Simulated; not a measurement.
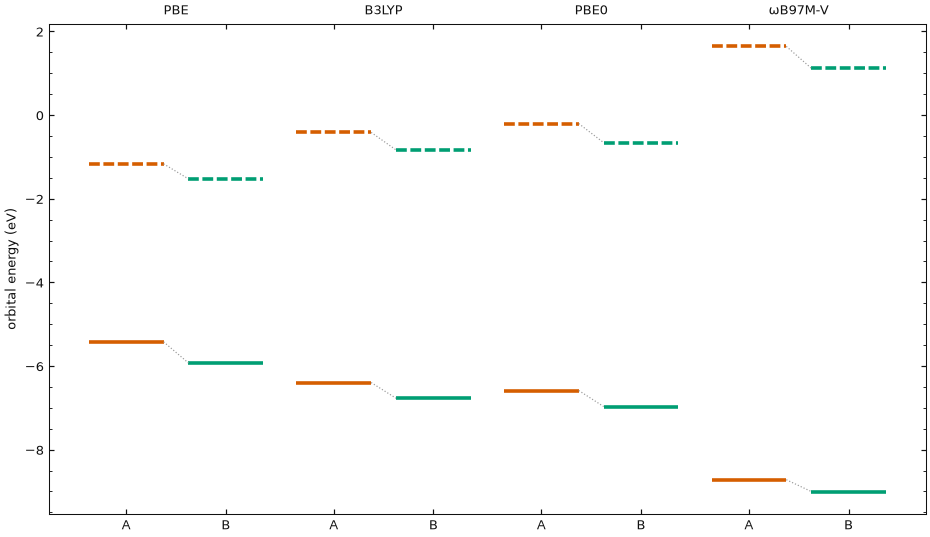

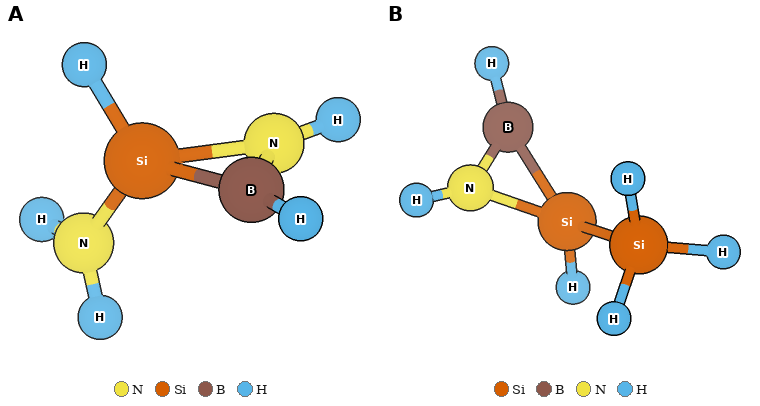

One change: A, BSiN₂H₅ (SMILES N[Si@H]1BN1), becomes B, BSi₂NH₆ (SMILES [SiH3][Si@@H]1BN1). NH₂ on Si is replaced by SiH₃. HOMO (solid) and LUMO (dashed) computed in def2-TZVPP at PBE0-D4/def2-TZVP geometries, both minima by their frequencies, gas phase. Empty levels above zero depend strongly on the basis.

**What does the change do to HOMO and LUMO?**

PBE: the HOMO falls by 0.51 eV, the LUMO falls by 0.36 eV, and the separation goes from 4.26 to 4.40 eV. B3LYP: the HOMO falls by 0.38 eV, the LUMO falls by 0.42 eV, and the separation goes from 5.98 to 5.94 eV. PBE0: the HOMO falls by 0.38 eV, the LUMO falls by 0.46 eV, and the separation goes from 6.38 to 6.31 eV. ωB97M-V: the HOMO falls by 0.28 eV, the LUMO falls by 0.52 eV, and the separation goes from 10.36 to 10.12 eV.

**Do the functionals agree on the effect?**

They agree on the direction for both levels; the HOMO shift lies between −0.51 and −0.28 eV and the LUMO shift between −0.52 and −0.36 eV, while the separations themselves differ by up to 6.1 eV between functionals.
